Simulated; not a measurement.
# C(111) slab, H on the bottom face (63 atoms): cost and accuracy of settings, part 3 of 3

One fixed geometry of C(111) slab, H on the bottom face (63 atoms) is solved on a ladder of settings. A setting counts as converged where the r.m.s. difference of forces stays under 1 % of the r.m.s. force.

Kohn-Sham DFT, PBE+D3(BJ), PAW (set soft_2), plane waves.

The cell: 54 C and 9 H. The main run has no spin polarisation.

So far. Step 7 (Γ point alone): Forces differ from the reference by 149 meV/Å r.m.s., 9.3 % of their size, far over a tolerance of 1 %; the energy by +126 meV/atom. The setting is coarser than the default on purpose. Step 8 (Functional BLYP+D3(BJ)): Forces differ from the reference by 94 meV/Å r.m.s., 5.9 % of their size.

## (10) What the reference run shows

The comparisons rest on this run, so its electronic structure is set out here.

Neighbours are counted within 1.85 Å (C-C), 1.34 Å (C-H).

Length of the force by element and coordination:

```tsv
element	coordination	atoms	mean length of the force (eV/Å)	spread	least	most
C	all	54	2.56	1.48	0.329	5.38
C	3	9	4.16	0.227	3.68	4.50
C	4	45	2.24	1.42	0.329	5.38
H	all	9	1.09	0.816	0.169	2.94
```

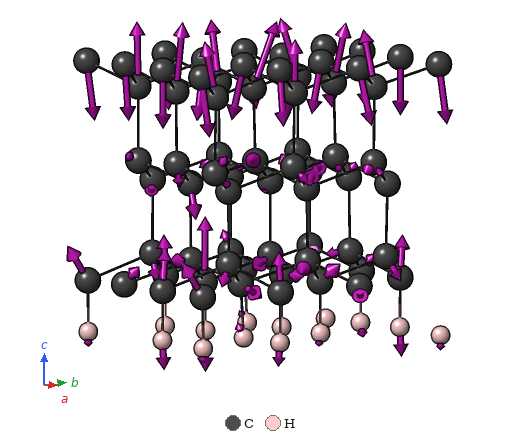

Forces as arrows; the longest in the cell is 5.38 eV/Å. Bonds to atoms that aren't drawn are left out. Some periodic images of atoms are drawn too.

Intrinsic-atomic-orbital charges by element and coordination:

```tsv
element	coordination	atoms	mean charge (e)	spread	least	most
C	all	54	-0.0262	0.0667	-0.185	0.0614
C	3	9	-0.0239	0.0193	-0.0542	0.0114
C	4	45	-0.0266	0.0726	-0.185	0.0614
H	all	9	0.157	0.0147	0.137	0.181
```

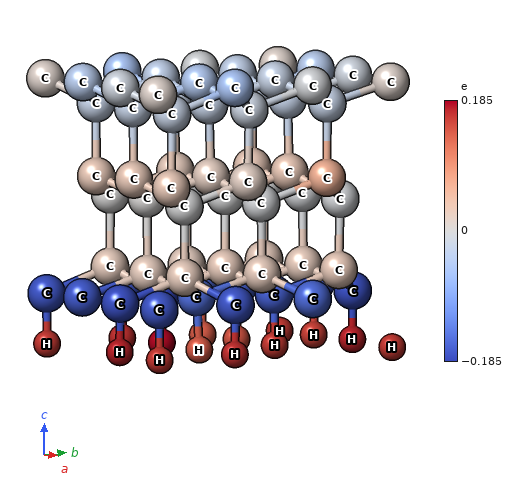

Atoms coloured by intrinsic-atomic-orbital charge. Bonds to atoms that aren't drawn are left out. Some periodic images of atoms are drawn too.

By region:

```tsv
region	atoms	mean length of the force (eV/Å)	net charge (e)
slab	54	2.56	-1.41
hydrogen	9	1.09	1.41
```

Density of states as counts of states in windows of 1 eV (from the Fermi level), total and the larger projections:

```tsv
from (eV)	to (eV)	total	slab	C p	C s	H s	hydrogen
-18	-17	11.3	11.0	4.4	6.5	0.2	0.2
-17	-16	5.5	5.4	1.8	3.6	0.1	0.1
-16	-15	11.7	11.4	4.7	6.6	0.3	0.3
-15	-14	4.7	4.6	2.0	2.6	0.1	0.1
-14	-13	9.0	8.7	4.5	4.1	0.3	0.3
-13	-12	9.1	8.8	6.1	2.7	0.2	0.2
-12	-11	17.7	16.9	11.2	5.7	0.7	0.7
-11	-10	3.7	3.5	2.6	0.9	0.3	0.3
-10	-9	8.8	8.6	6.4	2.2	0.2	0.2
-9	-8	24.8	23.3	20.4	2.8	1.3	1.3
-8	-7	13.7	13.0	11.6	1.4	0.6	0.6
-7	-6	21.5	20.1	18.8	1.3	1.3	1.3
-6	-5	14.6	14.4	13.6	0.7	0.2	0.2
-5	-4	26.8	25.5	24.3	1.1	1.3	1.3
-4	-3	12.1	11.8	11.3	0.5	0.2	0.2
-3	-2	3.4	3.4	3.3	0.1	0.0	0.0
-2	-1	3.4	3.4	3.4	0.0	0.0	0.0
-1	0	9.0	8.8	7.8	1.1	0.0	0.0
0	1	10.0	9.7	8.6	1.1	0.1	0.1
1	2	0.2	0.0	0.0	0.0	0.0	0.0
2	3	3.3	0.8	0.5	0.2	0.8	0.8
3	4	4.9	1.8	1.1	0.7	1.1	1.1
4	5	10.5	5.2	3.2	2.0	0.7	0.7
```

Between -22 and -18 eV lie 13 more states.

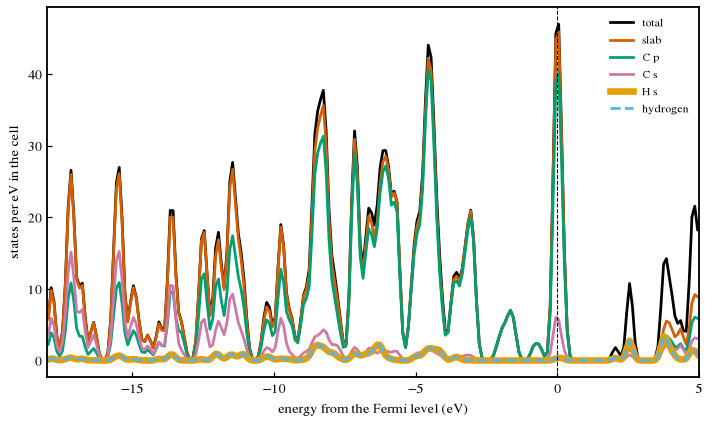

Total and projected density of states, with the broadening of the input.

The levels nearest the highest filled one (over half full), pooled over k-points and spins:

```tsv
level less the highest filled one (eV)	occupation
-0.0137	1.87
-0.0086	1.78
-0.0039	1.66
-0.0021	1.60
-0.0013	1.58
0	1.53
0.0209	0.651
0.0228	0.576
0.0244	0.515
0.0296	0.344
0.0444	0.075
0.0615	0.006
```

Planar average of the electrostatic potential energy along the normal, with the Fermi level as zero, after a running mean with a triangular window 4 Å wide at its base:

```tsv
height (Å)	potential energy (eV)
0.0	4.03
0.7	3.79
1.5	3.55
2.1	3.36
2.8	3.12
3.5	2.84
4.3	2.29
4.9	1.37
5.6	-1.62
6.4	-6.22
7.1	-10.23
7.7	-11.83
8.4	-12.10
9.2	-12.04
9.9	-11.77
10.5	-11.41
11.2	-10.24
12.0	-6.58
12.7	-1.22
13.3	2.57
14.0	4.79
14.8	4.95
15.5	4.75
16.1	4.56
16.8	4.32
17.6	4.08
```

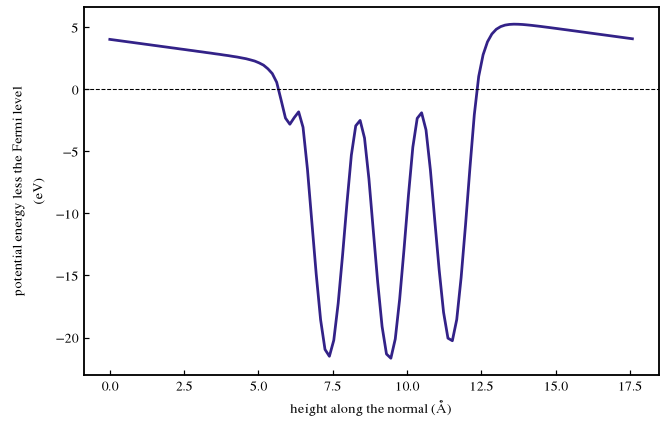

Planar average of the electrostatic potential energy; the dashed line is the Fermi level.

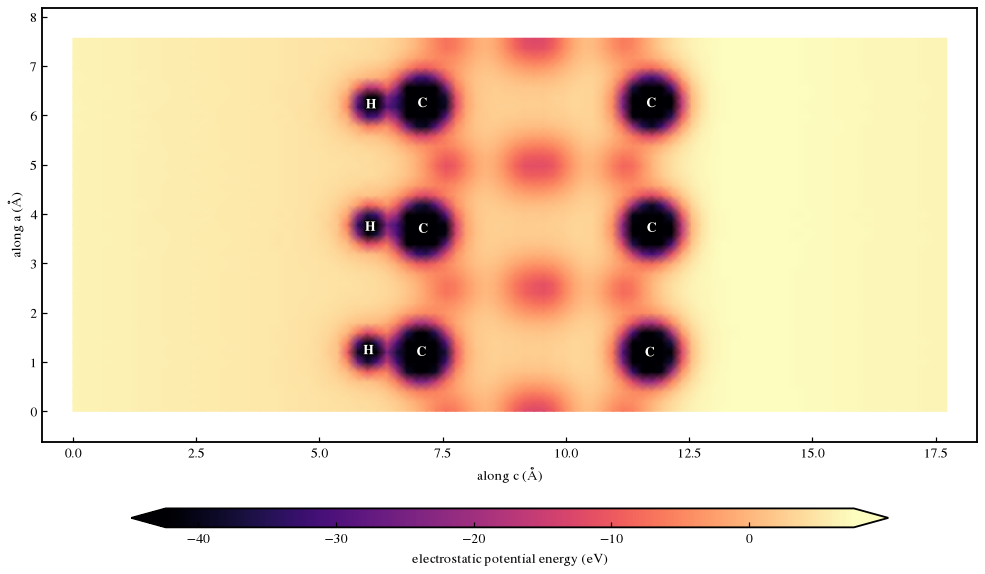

Electrostatic potential energy in the ca plane at fractional y = 0.001, with atoms of C and H within 0.2 Å of it. With pseudopotentials it is smooth inside the atoms' cores, unlike the true potential. The map starts off the cell's origin, so that atoms lie inside it.

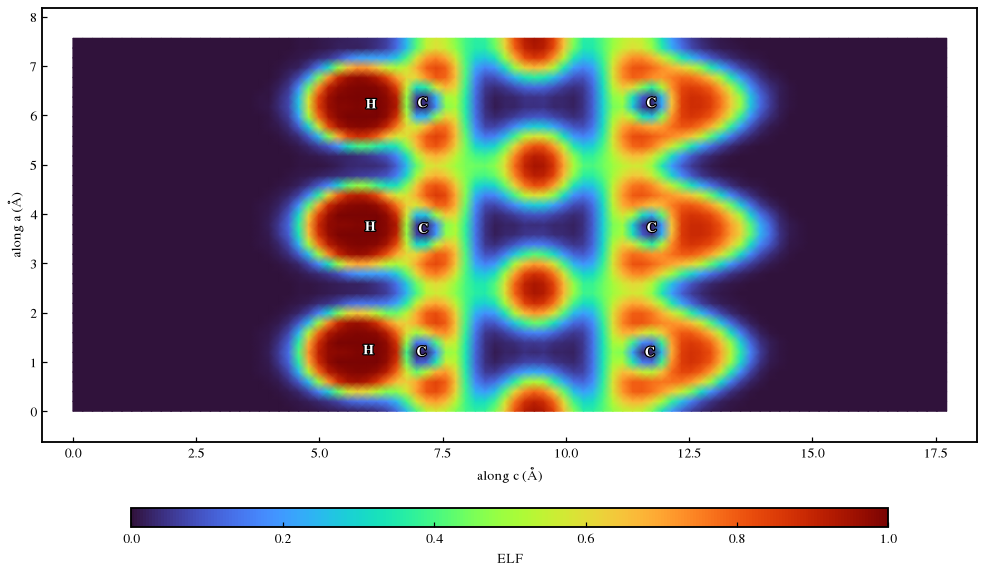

ELF in the ca plane at fractional y = 0.001, with atoms of C and H within 0.2 Å of it. It is the smooth field of the valence electrons, not physical close to the nuclei. The map starts off the cell's origin, so that atoms lie inside it.

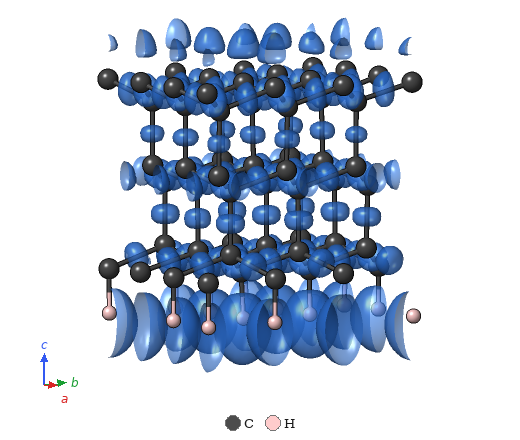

Surface of ELF = 0.85. Bonds to atoms that aren't drawn are left out.

Mean intrinsic-atomic-orbital charges: C -0.03, H +0.16 e. Charges this small depend on the projection, at times even in sign. By these charges the region 'hydrogen' has given 1.4 e to 'slab'; where the regions aren't neutral units, this includes their ionic charge. Within 0.4 eV of the Fermi level the largest share is C p (87 % of the projected weight). The potential slopes across the vacuum by 0.33 eV/Å: the slab bears a dipole, and with periodic images along the normal there is no flat vacuum level to read.

## (11) Structure statistics

These statistics describe the geometry on which the runs were made.

Normalised to the volume that the atoms fill. g(r), total and by pair (bins of 0.2 Å):

```tsv
r (Å)	total	C-C	C-H	H-H
1.00	0.41	0.00	1.69	0.00
1.20	0.18	0.00	0.74	0.00
1.40	0.21	0.29	0.00	0.00
1.60	3.00	4.08	0.00	0.00
1.80	0.00	0.00	0.00	0.00
2.00	0.02	0.00	0.07	0.00
2.20	0.43	0.00	1.76	0.00
2.40	0.77	0.90	0.00	5.60
2.60	2.90	3.56	0.26	10.48
2.80	0.55	0.08	2.00	0.00
3.00	2.09	2.84	0.00	0.00
3.20	0.07	0.00	0.29	0.00
3.40	0.29	0.03	1.12	0.00
3.60	0.65	0.87	0.08	0.00
3.80	0.89	1.17	0.13	0.00
4.00	0.50	0.53	0.45	0.00
4.20	0.33	0.02	1.29	0.00
4.40	1.99	2.36	0.59	5.34
4.60	1.07	1.22	0.73	0.00
4.80	0.02	0.01	0.04	0.00
5.00	0.90	0.88	0.74	3.59
5.20	1.05	1.14	0.84	0.43
5.40	0.46	0.30	0.99	0.00
5.60	0.83	1.06	0.24	0.00
5.80	0.44	0.57	0.07	0.00
6.00	0.16	0.02	0.60	0.00
6.20	0.41	0.30	0.77	0.00
6.40	0.80	0.83	0.79	0.00
```

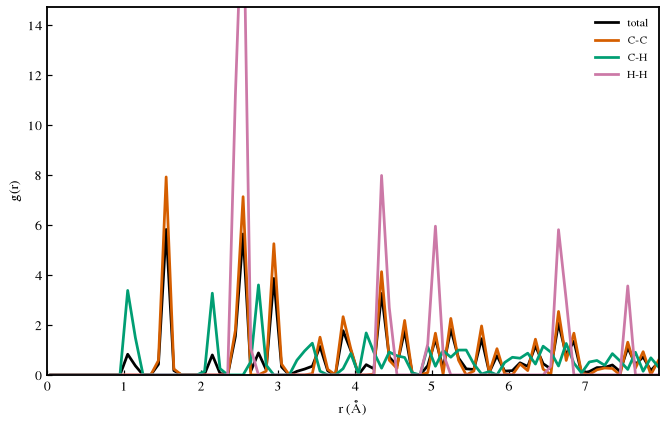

Pair distribution functions, with peaks cut at 14.

Bonds by pair of elements; cutoffs follow the first minimum of g(r), held within bounds set by covalent radii, and pairs that aren't listed don't count as bonded:

```tsv
pair A-B	cutoff (Å)	bonds	mean length (Å)	spread (Å)	shortest (Å)	B about A	A about B
C-C	1.85	99	1.54	0.027	1.48	3.67	3.67
C-H	1.34	9	1.08	0.034	1.02	0.167	1
```

How many atoms have how many bonded neighbours:

```tsv
element	mean	1	3	4
C	3.83	0	9	45
H	1	9	0	0
```

Bond angles, per cent of each kind in bins of 5°:

```tsv
angle (°)	C-C-C	C-C-H
100–105	0.7	7.4
105–110	61.9	51.9
110–115	37.4	40.7
```

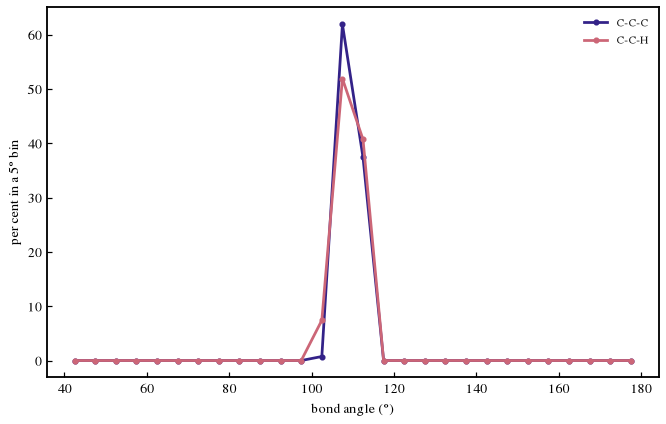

Distributions of the most common bond angles.

Bond angles (no mean is given where the spread exceeds 20°):

```tsv
angle	count	mean (°)	spread (°)
C-C-C	270	110	1.7
C-C-H	27	109	2.2
```

Bond length by coordination (bonds to H left out):

```tsv
element	coordination	atoms	mean bond length (Å)
C	3	9	1.54
C	4	45	1.54
```

By these cutoffs 83 % of C atoms have 4 and all H atoms have 1 bonded neighbour. The C-C-C angle averages 110° with a spread of 1.7°.

The surroundings of C35, which has 3 bonded neighbours where the commonest count for C is 4, nearest first, numbered as they follow in the input and with coordinates relative to it.

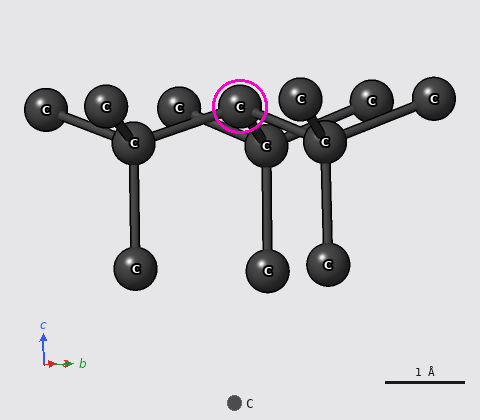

The atoms of the table, within 2.5 Å (arrows a, b, c point along x, y, z); some may hide others; the central atom is ringed.

```tsv
atom	x	y	z	distance (Å)	bonds	intrinsic-atomic-orbital charge (e)	Fx	Fy	Fz (eV/Å)
C35	0.00	0.00	0.00	0.00	3	0.01	0.31	0.51	-4.32
C36	0.04	-1.45	-0.45	1.52	4	-0.02	-1.18	-0.43	4.05
C24	1.27	0.72	-0.49	1.54	4	-0.02	-0.37	0.03	4.72
C54	-1.26	0.75	-0.49	1.55	4	-0.02	0.21	-0.91	4.03
C17	-2.50	-0.01	0.03	2.50	3	-0.01	-0.48	0.17	-4.20
C33	0.01	-1.45	-2.04	2.51	4	0.06	0.90	-0.76	-0.52
C29	-1.24	-2.20	0.02	2.52	3	-0.02	0.10	-0.73	-3.61
C23	1.25	2.19	0.03	2.52	3	-0.03	0.76	-0.80	-4.36
C53	-1.28	2.17	0.05	2.52	3	-0.05	0.84	-0.01	-3.96
C5	2.53	0.00	0.04	2.53	3	-0.04	-0.05	0.31	-4.01
C51	-1.24	0.72	-2.08	2.53	4	0.03	0.52	0.41	0.82
C21	1.30	0.71	-2.05	2.53	4	0.03	-0.78	-0.31	0.21
C47	1.27	-2.20	0.01	2.54	3	0.00	0.71	0.69	-4.10
```

The column of bonds counts only the pairs C-C within 1.85 Å, C-H within 1.34 Å; other neighbours, such as metal atoms beside each other in a compound, aren't counted, and periodic images can show an atom twice.

## (12) Summary of results

```yaml
free_energy_per_atom: -217.0508 eV/atom
r_m_s_force_component: 1.609 eV/Å
wall_time_of_the_7_dft_runs: 4.1 min
```

**Reading.** Tightening the reference moves its forces by 9.0e-4 % with the preset high at the same cutoff, within the tolerance. No finished run tests a higher cutoff or a denser k-mesh on its own, so convergence there is open, and in a cell without a clear gap sampling can be the largest error. Of the other numerical variants, Γ point alone (9.3 %) lies over 1 %. Among the changes of functional, dispersion, potentials or spin set against this reference, functional BLYP+D3(BJ) moves the forces most, by 94 meV/Å r.m.s. (5.9 %).

12 levels are partly filled, by over 2 % (on the run's k-points): no clear gap opens at this level. Levels of broken or missing bonds inside a gap of the host would look the same. Counting bonds as in the table, 83 % of C atoms have 4 and all H atoms have 1 bonded neighbour.

Caveats: The geometry was built by rule, was displaced at random and isn't relaxed at this level: its force components are 1.6 eV/Å r.m.s. The slab bears a dipole and has periodic images along its normal, so a spurious field crosses the vacuum.

Wall times in the study that this comes from, which may hold more runs than are used here (HC6, 63 atoms), all on 4 threads of Arm Neoverse V2, shared host:

| run | level | k-mesh | cutoff | runs | wall time |
| --- | --- | --- | --- | --- | --- |
| SCF and DOS | PBE+D3(BJ) | 2×2×1 | 420 eV | 2 | 31 to 32 s each |
| SCF and DOS | PBE | 2×2×1 | 420 eV | 1 | 31 s |
| SCF and DOS | revPBE+D3(BJ) | 2×2×1 | 420 eV | 1 | 31 s |
| SCF and DOS | PBE+D3(BJ) | 2×2×1 | 820 eV | 1 | 80 s |
| SCF and DOS (altered settings) | PBE+D3(BJ) | 1×1×1 | 420 eV | 1 | 11 s |
| SCF and DOS | BLYP+D3(BJ) | 2×2×1 | 420 eV | 1 | 33 s |

[Logs are printed without paths, hosts, clocks, repeated set-up lines and the standing remarks that a program may print on its own settings, such as how far it seeks lower states.]

[Hosts, paths, dates, database ids (printed as entryN), source tags and the programs' standing remarks are cut or masked in the printed files.]
